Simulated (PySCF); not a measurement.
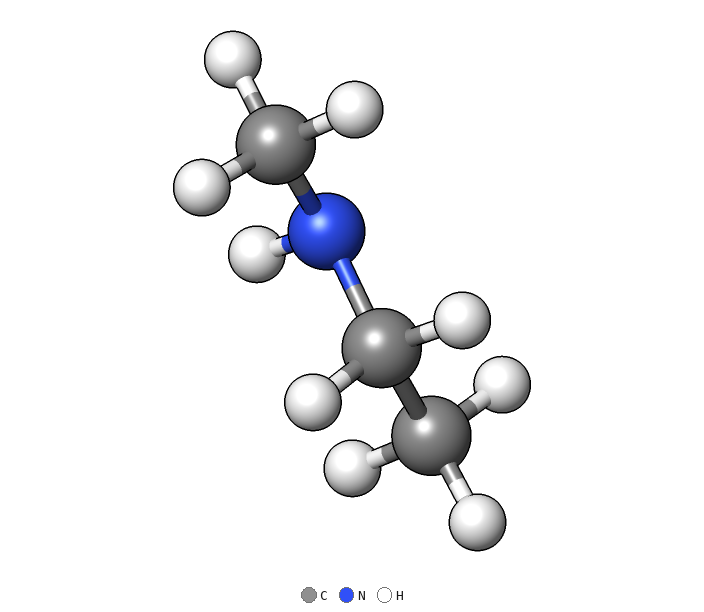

Source: calculation with PySCF.

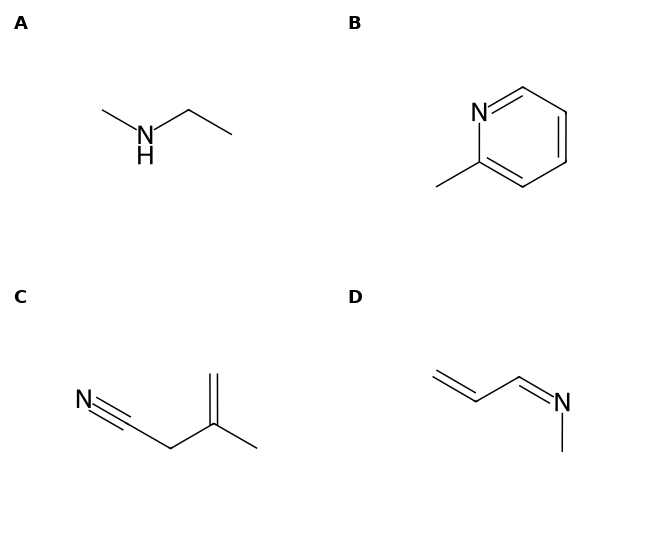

Which structural formula matches the 3D model?

Answer. A, `CCNC`.

Cost: 4 timed runs behind this (inputs of 12 to 14 atoms) took 9.9 to 33 s of wall time each, on one thread (processor not recorded).
